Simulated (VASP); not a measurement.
# Optical-spectrum calculation, with input and output: KClO$_{2}$ (part 2 of 4)

The same run, continued: KClO$_{2}$ (8 atoms in the cell); Kohn-Sham DFT of a periodic cell, LAK, VASP PAW PBE potentials, gw, no spin polarisation (VASP 6.6.1); cutoff 600 eV, 6×6×4 k-mesh, fermi-dirac of 0.1 eV. The structure derives from an entry of the Crystallography Open Database.

Geometry of the input (Å; fractional positions):
```
3.0723  -3.1899  0.0000
3.0723  3.1899  0.0000
0.0000  0.0000  7.3755
K  0.0000  0.0000  0.5000
K  0.0000  0.0000  0.0000
Cl 0.4686  0.5314  0.7500
Cl 0.5314  0.4686  0.2500
O  0.8816  0.5310  0.2500
O  0.1184  0.4690  0.7500
O  0.5310  0.8816  0.7500
O  0.4690  0.1184  0.2500
```

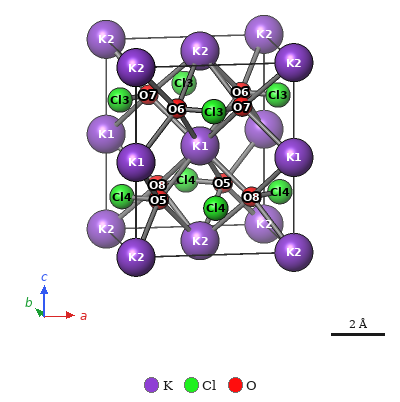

*The input geometry (ball-and-stick view of the cell 2 times as large as that of the calculation, set on its symmetry axes, seen slightly off an axis; atoms are numbered from 1 in the order of the input).*

Parts of OUTCAR, continued:
```
 k-point     5 :       0.1667    0.1667    0.0000
  band No.  band energies     occupation
      1     -28.5119      2.00000
      2     -28.4796      2.00000
      3     -22.4254      2.00000
      4     -22.3993      2.00000
      5     -18.9918      2.00000
      6     -18.9777      2.00000
      7     -11.8140      2.00000
      8     -11.7833      2.00000
      9     -10.9982      2.00000
     10     -10.9246      2.00000
     11     -10.9202      2.00000
     12     -10.9115      2.00000
     13     -10.9102      2.00000
     14     -10.7903      2.00000
     15      -5.9047      2.00000
     16      -5.8578      2.00000
     17      -5.1957      2.00000
     18      -5.1487      2.00000
     19      -5.1405      2.00000
     20      -4.4401      2.00000
     21      -1.2774      2.00000
     22      -1.1582      2.00000
     23      -0.8460      2.00000
     24      -0.8435      2.00000
     25      -0.4563      2.00000
     26      -0.3200      2.00000
     27       1.8201      2.00000
     28       2.1342      2.00000
     29       6.3005      0.00000
     30       7.1756      0.00000
     31       7.2493      0.00000
     32       7.3947      0.00000
     33       8.3349      0.00000
     34       9.0851      0.00000
     35       9.2630      0.00000
     36      10.2365      0.00000
     37      10.3125      0.00000
     38      10.3448      0.00000
     39      10.6314      0.00000
     40      11.3918      0.00000

 [... the levels of 18 k-points are left out ...]

 k-point    24 :       0.5000    0.3333    0.2500
  band No.  band energies     occupation
      1     -28.5006      2.00000
      2     -28.4799      2.00000
      3     -22.3429      2.00000
      4     -22.3261      2.00000
      5     -19.0895      2.00000
      6     -19.0683      2.00000
      7     -12.3023      2.00000
      8     -12.2563      2.00000
      9     -11.0973      2.00000
     10     -10.9700      2.00000
     11     -10.9422      2.00000
     12     -10.9118      2.00000
     13     -10.8456      2.00000
     14     -10.8029      2.00000
     15      -5.1755      2.00000
     16      -5.1578      2.00000
     17      -4.9098      2.00000
     18      -4.7208      2.00000
     19      -4.6166      2.00000
     20      -4.4387      2.00000
     21      -1.0802      2.00000
     22      -1.0352      2.00000
     23      -0.8859      2.00000
     24      -0.8196      2.00000
     25      -0.2464      2.00000
     26      -0.2171      2.00000
     27       1.5126      2.00000
     28       1.6118      2.00000
     29       5.3651      0.00000
     30       5.5200      0.00000
     31       5.8295      0.00000
     32       5.9392      0.00000
     33       8.2737      0.00000
     34       9.8354      0.00000
     35      10.1954      0.00000
     36      10.4886      0.00000
     37      10.7749      0.00000
     38      11.3813      0.00000
     39      11.4418      0.00000
     40      11.6294      0.00000

 [... further k-points ...]

 [bands above 40 left out]

------------------------ aborting loop because EDIFF is reached ----------------------------------------

  FORCE on cell =-STRESS in cart. coord.  units (eV):
  Direction    XX          YY          ZZ          XY          YZ          ZX
  --------------------------------------------------------------------------------------
  -------------------------------------------------------------------------------------
  Total        1.8043501      0.2828798     -1.1746070      0.0000000      0.0000000      0.0000000
  in kB       19.9972022      3.1350930    -13.0179030      0.0000000      0.0000000      0.0000000
  external PRESSURE =       3.3714641 kB  Pullay stress =       0.0000000 kB

 VOLUME and BASIS-vectors are now :
 -----------------------------------------------------------------------------
  energy-cutoff  :      600.00
  volume of cell :      144.56
      direct lattice vectors                 reciprocal lattice vectors
     3.072300000 -3.189900000  0.000000000     0.162744524 -0.156744726  0.000000000
     3.072300000  3.189900000  0.000000000     0.162744524  0.156744726  0.000000000
     0.000000000  0.000000000  7.375500000     0.000000000  0.000000000  0.135584028

 POSITION                                       TOTAL-FORCE (eV/Angst)
 -----------------------------------------------------------------------------------
      0.00000      0.00000      3.68775        -0.000000      0.000000      0.000000
      0.00000      0.00000      0.00000        -0.000000      0.000000      0.000000
      3.07230      0.20026      5.53163        -0.000000     -0.835826      0.000000
      3.07230     -0.20026      1.84387        -0.000000      0.835826      0.000000
      4.33993     -1.11838      1.84387         0.594433     -0.411478      0.000000
      1.80467      1.11838      5.53163        -0.594433      0.411478      0.000000
      4.33993      1.11838      5.53163         0.594433      0.411478      0.000000
      1.80467     -1.11838      1.84387        -0.594433     -0.411478      0.000000
 -----------------------------------------------------------------------------------
    total drift:                                0.000000     -0.000000      0.000000

  FREE ENERGIE OF THE ION-ELECTRON SYSTEM (eV)
  ---------------------------------------------------
  free  energy   TOTEN  =       -24.3199994818 eV

  energy  without entropy=      -24.3199992062  energy(sigma->0) =      -24.31999934

 electrical conductivity sigma (Mega S m-1) (frequency dependency in vasprun.xml)
  --------------------------------------------------------------------------------------
       0.000       0.000       0.000
       0.000       0.000       0.000
       0.000       0.000       0.000

  frequency dependent IMAGINARY DIELECTRIC FUNCTION (independent particle, no local field effects) density-density
     E(ev)      X         Y         Z        XY        YZ        ZX
  --------------------------------------------------------------------------------------------------------------
     0.00000     0.00000     0.00000     0.00000     0.00000     0.00000     0.00000
     0.54790     0.00343     0.00169     0.00132     0.00000     0.00000     0.00000
     1.09580     0.00711     0.00351     0.00278     0.00000     0.00000     0.00000
     1.64370     0.01136     0.00560     0.00463     0.00000     0.00000     0.00000
     2.19160     0.01662     0.00820     0.00737     0.00000     0.00000     0.00000
     2.73950     0.02374     0.01182     0.01285     0.00000     0.00000     0.00000
     3.28740     0.03503     0.01810     0.03950     0.00000    -0.00000     0.00000
     3.83530     0.06599     0.04136     0.25258     0.00000    -0.00000     0.00000
     4.38320     0.10881     0.13872     0.40035     0.00000    -0.00000     0.00000
     4.93110     0.20504     0.22524     0.24505     0.00000    -0.00000     0.00000
     5.47900     0.94633     0.60760     0.19231     0.00000     0.00000     0.00000
     6.02690     3.11701     1.25224     0.30880     0.00000    -0.00000     0.00000
     6.57480     5.38059     1.63598     0.71399     0.00000    -0.00000     0.00000
     7.12270     4.73227     0.96719     0.36956     0.00000     0.00000     0.00000
     7.67060     3.00164     0.73344     0.41298     0.00000     0.00000     0.00000
     8.21850     2.63102     0.81742     0.79093     0.00000     0.00000     0.00000
     8.76640     1.89296     0.73776     0.61451     0.00000     0.00000     0.00000
     9.31430     1.19699     0.70703     0.64914     0.00000     0.00000     0.00000
     9.86220     1.90643     1.91328     0.82729     0.00000    -0.00000     0.00000
    10.41010     3.50145     3.58693     1.52422     0.00000    -0.00000     0.00000
    10.95800     4.26397     4.43119     2.48148     0.00000    -0.00000     0.00000
    11.50590     2.81851     2.51700     1.99726     0.00000    -0.00000     0.00000
    12.05380     1.89025     1.73003     1.59572     0.00000    -0.00000     0.00000
    12.60170     2.74064     2.36161     2.22139     0.00000     0.00000     0.00000
    13.14960     2.20765     2.14033     1.98187     0.00000    -0.00000     0.00000
    13.69750     1.95716     1.58158     1.48660     0.00000     0.00000     0.00000
    14.24540     1.65723     1.40359     0.83762     0.00000    -0.00000     0.00000
    14.79330     1.04305     0.89854     0.71203     0.00000    -0.00000     0.00000
    15.34120     0.87161     0.74902     0.73458     0.00000     0.00000     0.00000
    15.88910     0.85231     0.91009     0.95912     0.00000     0.00000     0.00000
    16.43700     0.99625     1.35225     0.91083     0.00000    -0.00000     0.00000
    16.98490     0.75087     1.12167     0.91731     0.00000     0.00000     0.00000
    17.53280     0.52470     0.71156     0.78602     0.00000     0.00000     0.00000
    18.08070     0.40775     0.49727     0.56582     0.00000     0.00000     0.00000
    18.62860     0.34448     0.40579     0.40441     0.00000     0.00000     0.00000
    19.17650     0.52640     0.51262     0.58081     0.00000    -0.00000     0.00000
    19.72440     0.50229     0.67149     0.96569     0.00000     0.00000     0.00000
    20.27230     0.46083     0.89279     1.54440     0.00000     0.00000     0.00000
    20.82020     1.03646     1.31415     1.48424     0.00000     0.00000     0.00000
    21.36810     1.60802     1.52263     1.28836     0.00000     0.00000     0.00000
    21.91600     0.84582     1.03340     1.03795     0.00000    -0.00000     0.00000
    22.46390     0.86060     1.06805     1.24243     0.00000    -0.00000     0.00000
    23.01180     1.40552     1.60100     1.76199     0.00000    -0.00000     0.00000
    23.55970     1.92704     1.48110     1.64443     0.00000    -0.00000     0.00000
    24.10760     1.13793     0.83124     0.70884     0.00000    -0.00000     0.00000
    24.65550     0.44055     0.47270     0.21340     0.00000     0.00000     0.00000
    25.20340     0.25695     0.27335     0.23878     0.00000    -0.00000     0.00000
    25.75130     0.30515     0.23973     0.46609     0.00000    -0.00000     0.00000
    26.29920     0.30048     0.26373     0.37905     0.00000     0.00000     0.00000
    26.84710     0.19856     0.23723     0.27452     0.00000     0.00000     0.00000
    27.39500     0.11581     0.12505     0.10723     0.00000    -0.00000     0.00000
    27.94290     0.03545     0.03576     0.03571     0.00000    -0.00000     0.00000
    28.49080     0.01864     0.01923     0.01815     0.00000    -0.00000     0.00000
    29.03870     0.01348     0.01312     0.01534     0.00000    -0.00000     0.00000
    29.58660     0.01365     0.01045     0.01375     0.00000    -0.00000     0.00000
    30.13450     0.01089     0.00823     0.00946     0.00000    -0.00000     0.00000
    30.68240     0.00895     0.00730     0.00959     0.00000    -0.00000     0.00000
    31.23029     0.00903     0.00605     0.01203     0.00000    -0.00000     0.00000
    31.77819     0.00783     0.00527     0.00874     0.00000    -0.00000     0.00000
    32.32609     0.00810     0.00455     0.00987     0.00000    -0.00000     0.00000
    32.87399     0.01005     0.00460     0.00800     0.00000    -0.00000     0.00000
    33.42189     0.00918     0.00440     0.00716     0.00000    -0.00000     0.00000
    33.96979     0.01117     0.00450     0.00758     0.00000    -0.00000     0.00000
    34.51769     0.01080     0.00488     0.01269     0.00000    -0.00000     0.00000
    35.06559     0.01101     0.00418     0.01302     0.00000    -0.00000     0.00000
    35.61349     0.00657     0.00383     0.00829     0.00000    -0.00000     0.00000
    36.16139     0.00354     0.00387     0.00365     0.00000    -0.00000     0.00000
    36.70929     0.00298     0.00407     0.00376     0.00000    -0.00000     0.00000
    37.25719     0.00293     0.00358     0.00445     0.00000    -0.00000     0.00000
    37.80509     0.00309     0.00541     0.00622     0.00000    -0.00000     0.00000
    38.35299     0.00309     0.00746     0.00624     0.00000     0.00000     0.00000
    38.90089     0.00297     0.00660     0.00354     0.00000    -0.00000     0.00000
    39.44879     0.00301     0.00376     0.00340     0.00000    -0.00000     0.00000
    39.99669     0.00295     0.00281     0.00310     0.00000    -0.00000     0.00000
    40.54459     0.00285     0.00216     0.00292     0.00000    -0.00000     0.00000
    41.09249     0.00223     0.00246     0.00320     0.00000    -0.00000     0.00000
    41.64039     0.00243     0.00263     0.00252     0.00000    -0.00000     0.00000
    42.18829     0.00304     0.00355     0.00212     0.00000    -0.00000     0.00000
    42.73619     0.00268     0.00327     0.00125     0.00000    -0.00000     0.00000
    43.28409     0.00257     0.00269     0.00166     0.00000    -0.00000     0.00000
    43.83199     0.00331     0.00218     0.00306     0.00000     0.00000     0.00000
    44.37989     0.00280     0.00218     0.00238     0.00000    -0.00000     0.00000
    44.92779     0.00146     0.00147     0.00133     0.00000    -0.00000     0.00000
    45.47569     0.00094     0.00089     0.00081     0.00000    -0.00000     0.00000
    46.02359     0.00084     0.00077     0.00072     0.00000    -0.00000     0.00000
    46.57149     0.00079     0.00072     0.00067     0.00000    -0.00000     0.00000
    47.11939     0.00075     0.00068     0.00063     0.00000    -0.00000     0.00000
    47.66729     0.00071     0.00065     0.00060     0.00000    -0.00000     0.00000
    48.21519     0.00068     0.00062     0.00057     0.00000    -0.00000     0.00000
    48.76309     0.00065     0.00059     0.00055     0.00000    -0.00000     0.00000
    49.31099     0.00063     0.00056     0.00052     0.00000    -0.00000     0.00000
    49.85889     0.00060     0.00054     0.00050     0.00000    -0.00000     0.00000
    50.40679     0.00058     0.00052     0.00048     0.00000    -0.00000     0.00000
    50.95469     0.00055     0.00050     0.00046     0.00000    -0.00000     0.00000
    51.50259     0.00053     0.00048     0.00044     0.00000    -0.00000     0.00000
    52.05049     0.00051     0.00046     0.00042     0.00000    -0.00000     0.00000
    52.59839     0.00049     0.00044     0.00041     0.00000    -0.00000     0.00000
    53.14629     0.00048     0.00043     0.00039     0.00000    -0.00000     0.00000
    53.69419     0.00046     0.00041     0.00038     0.00000    -0.00000     0.00000
    54.24209     0.00044     0.00040     0.00036     0.00000    -0.00000     0.00000

  frequency dependent      REAL DIELECTRIC FUNCTION (independent particle, no local field effects) density-density
     E(ev)        X           Y           Z          XY          YZ          ZX
  --------------------------------------------------------------------------------------------------------------
     0.00000     3.18065     2.40644     2.05358     0.00000     0.00000     0.00000
     0.54790     3.18998     2.41105     2.05715     0.00000     0.00000     0.00000
     1.09580     3.21865     2.42521     2.06825     0.00000     0.00000     0.00000
     1.64370     3.26885     2.44997     2.08826     0.00000     0.00000     0.00000
     2.19160     3.34481     2.48742     2.12042     0.00000     0.00000     0.00000
     2.73950     3.45411     2.54154     2.17327     0.00000     0.00000     0.00000
     3.28740     3.61118     2.62092     2.27861     0.00000     0.00000     0.00000
     3.83530     3.83853     2.74490     2.37874     0.00000     0.00000     0.00000
     4.38320     4.15651     2.89854     2.10782     0.00000    -0.00000     0.00000
     4.93110     4.76375     3.04744     2.21646     0.00000     0.00000     0.00000
     5.47900     5.83832     3.42484     2.15476     0.00000    -0.00000     0.00000
     6.02690     6.71213     3.41303     2.51315     0.00000     0.00000     0.00000
     6.57480     4.11338     2.37284     2.28346     0.00000    -0.00000     0.00000
     7.12270     1.67262     2.15282     2.09682     0.00000     0.00000     0.00000
     7.67060     0.92246     2.34222     2.42468     0.00000    -0.00000     0.00000
     8.21850     1.08934     2.65123     2.44896     0.00000    -0.00000     0.00000
     8.76640     1.07910     2.71285     2.26827     0.00000    -0.00000     0.00000
     9.31430     1.81301     3.35619     2.44506     0.00000    -0.00000     0.00000
     9.86220     3.18807     4.57120     2.79053     0.00000    -0.00000     0.00000
    10.41010     2.47958     3.17342     3.10708     0.00000    -0.00000     0.00000
    10.95800     1.13340     1.62939     2.15594     0.00000     0.00000     0.00000
    11.50590    -0.14488     0.10478     1.64580     0.00000     0.00000     0.00000
    12.05380     0.52796     0.79367     1.58124     0.00000     0.00000     0.00000
    12.60170     0.51972     0.85223     1.58554     0.00000     0.00000     0.00000
    13.14960     0.01108     0.35898     0.54327     0.00000     0.00000     0.00000
    13.69750    -0.12233     0.24610     0.32891     0.00000     0.00000     0.00000
    14.24540    -0.29771     0.15486     0.49107     0.00000     0.00000     0.00000
    14.79330    -0.31343     0.22432     0.81973     0.00000     0.00000     0.00000
    15.34120     0.05237     0.63820     1.00093     0.00000     0.00000     0.00000
    15.88910     0.31015     1.00621     1.14765     0.00000    -0.00000     0.00000
    16.43700     0.22144     0.71988     0.89461     0.00000    -0.00000     0.00000
    16.98490     0.12385     0.38184     0.91140     0.00000     0.00000     0.00000
    17.53280     0.22544     0.28534     0.81841     0.00000     0.00000     0.00000
    18.08070     0.42724     0.53833     0.81702     0.00000     0.00000     0.00000
    18.62860     0.67814     0.80880     1.13734     0.00000    -0.00000     0.00000
    19.17650     0.80978     1.02262     1.48864     0.00000    -0.00000     0.00000
    19.72440     0.88375     1.21922     1.71421     0.00000     0.00000     0.00000
    20.27230     1.07542     1.28476     1.32343     0.00000     0.00000     0.00000
    20.82020     1.59405     1.29094     0.79998     0.00000    -0.00000     0.00000
    21.36810     0.56012     0.70045     0.70750     0.00000    -0.00000     0.00000
    21.91600     0.33502     0.37000     0.64733     0.00000    -0.00000     0.00000
    22.46390     0.83336     0.85309     0.96224     0.00000     0.00000     0.00000
    23.01180     0.98818     0.61302     0.55886     0.00000    -0.00000     0.00000
    23.55970     0.20879    -0.25504    -0.26764     0.00000    -0.00000     0.00000
    24.10760    -0.77208    -0.44559    -0.64763     0.00000     0.00000     0.00000
    24.65550    -0.43840    -0.23842    -0.12204     0.00000    -0.00000     0.00000
    25.20340    -0.03854    -0.00889     0.27682     0.00000    -0.00000     0.00000
    25.75130     0.08993     0.13555     0.32647     0.00000    -0.00000     0.00000
    26.29920     0.09517     0.20623     0.16346     0.00000     0.00000     0.00000
    26.84710     0.13108     0.20324     0.13050     0.00000    -0.00000     0.00000
    27.39500     0.14450     0.18710     0.19736     0.00000    -0.00000     0.00000
    27.94290     0.25587     0.29841     0.31710     0.00000    -0.00000     0.00000
```

The VASP run behind this (8 atoms in its input) took 11 min of wall time on one MPI rank of Intel Xeon 6975P-C (Granite Rapids). The command was `mpirun -np 1 vasp_std > vasp.out`. The host was shared, so the time is rough.
